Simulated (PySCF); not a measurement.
| atom | x (Å) | y (Å) | z (Å) |
| --- | --- | --- | --- |
| O | 1.1884 | 1.5335 | -0.1860 |
| C | 1.3180 | 0.9137 | 0.8318 |
| O | 0.8436 | -0.2819 | 1.1032 |
| C | 0.1192 | -0.9846 | 0.0802 |
| C | -1.1827 | -0.2824 | -0.3432 |
| O | -1.0421 | 0.4817 | -1.5029 |
| H | 1.8779 | 1.2806 | 1.7078 |
| H | 0.7606 | -1.1024 | -0.7996 |
| H | -0.0846 | -1.9591 | 0.5240 |
| H | -1.9368 | -1.0382 | -0.5746 |
| H | -1.5460 | 0.3258 | 0.5000 |
| H | -0.3144 | 1.1127 | -1.3667 |

Geometry: GFN2-xTB, NEB image 0 of 0 to 8.

Computed with PBE0/pcSseg-1, SCF density, gas phase, non-relativistic in PySCF.

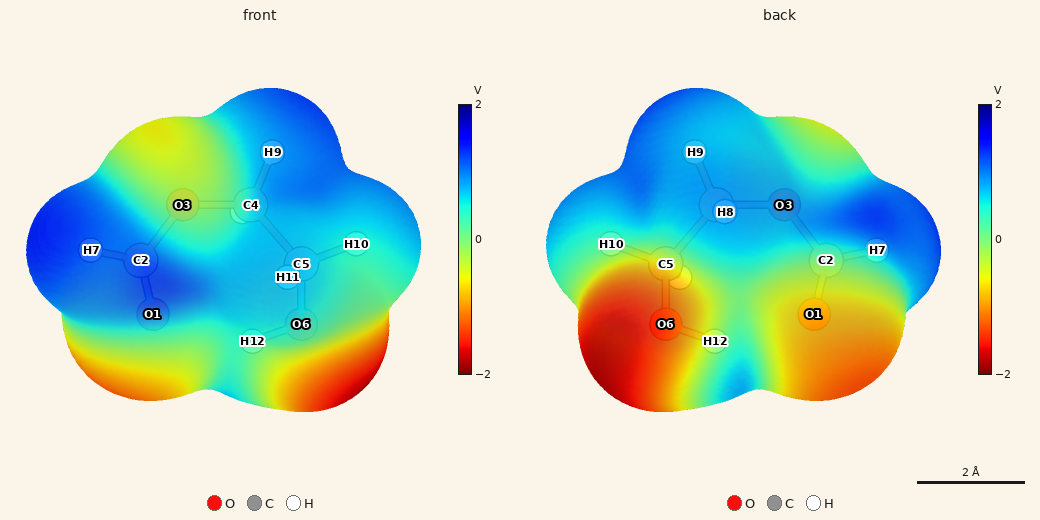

C$_{3}$H$_{6}$O$_{3}$ (glycol monoformate). The electrostatic potential painted on the density surface at 0.002 e/bohr³, seen from the front and from behind; red is negative and blue positive.

Question: Which sites attract a positive test charge, and which a negative one?

Answer: A positive charge is drawn to the negative regions and a negative charge to the positive ones. The most negative region (about −1.8 V, or −42 kcal/mol for a unit charge) lies over O6, the most positive (about +1.4 V, or +32 kcal/mol for a unit charge) over H7. O6 is a likely acceptor of a hydrogen bond.

Question: What dipole moment does the calculation give?

Answer: Its dipole moment is 2.88 D.

Cost: the PBE0/pcSseg-1 NMR shielding run behind this (12 atoms in its input) took 38 s of wall time on one thread (processor not recorded).
